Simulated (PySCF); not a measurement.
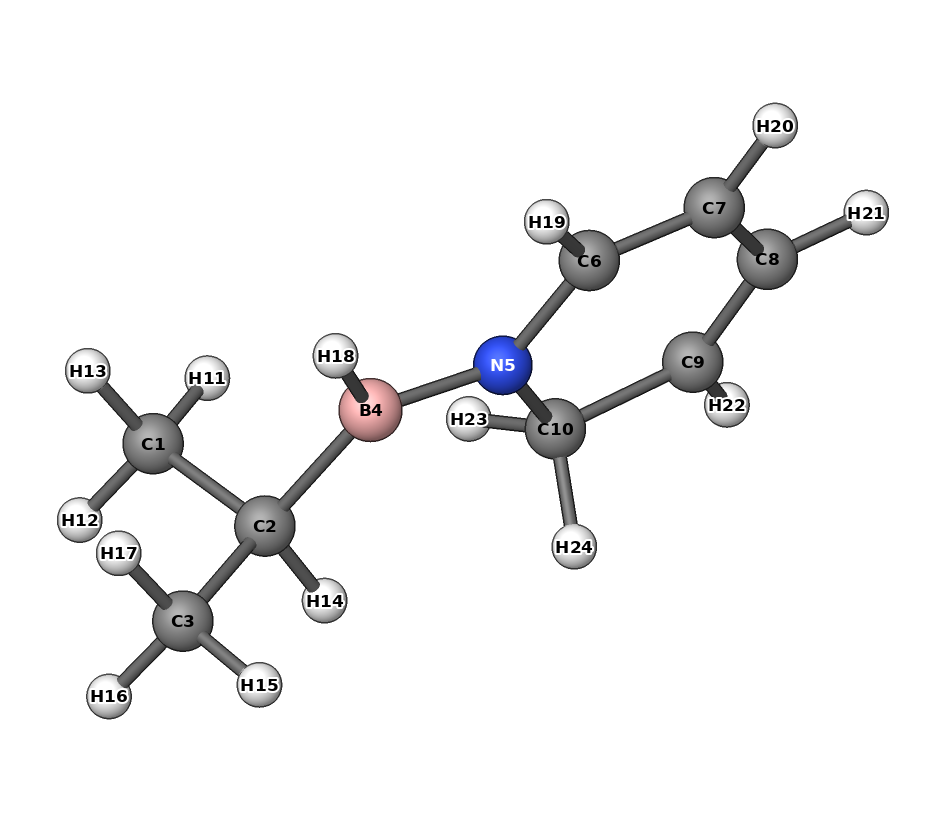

The questions are on isotropic NMR shieldings of the H atoms. The geometry was computed by an optimisation with GFN2-xTB. No frequency run is at hand to confirm it as a minimum. Properties computed with GIAO PBE0/pcSseg-1 NMR shielding, non-relativistic, gas phase (PySCF 2.14.0).

**Which H atom is the most shielded (lowest chemical shift)?**

H13 (31.01 ppm).

**Which H atom is the least shielded (highest chemical shift)?**

H19 (25.38 ppm).

**How wide is the range of H shifts?**

5.63 ppm.

List the isotropic NMR shieldings of the H atoms.

```tsv
atom	σ (ppm)
H11	30.77
H12	30.65
H13	31.01
H14	30.63
H15	30.55
H16	30.69
H17	30.73
H18	26.87
H19	25.38
H20	27.02
H21	25.93
H22	26.33
H23	26.91
H24	26.74
```

The geometry is semi-empirical. Around B such bond lengths and angles can be off by a tenth of an ångström or more and by several degrees, and values that hang on the shape move with them.

The PBE0/pcSseg-1 NMR shielding run behind this (24 atoms in its input) took 2 min on one thread of Arm Neoverse N1, with a peak memory of 1.1 GiB. The host was shared with other jobs, which can slow a run.
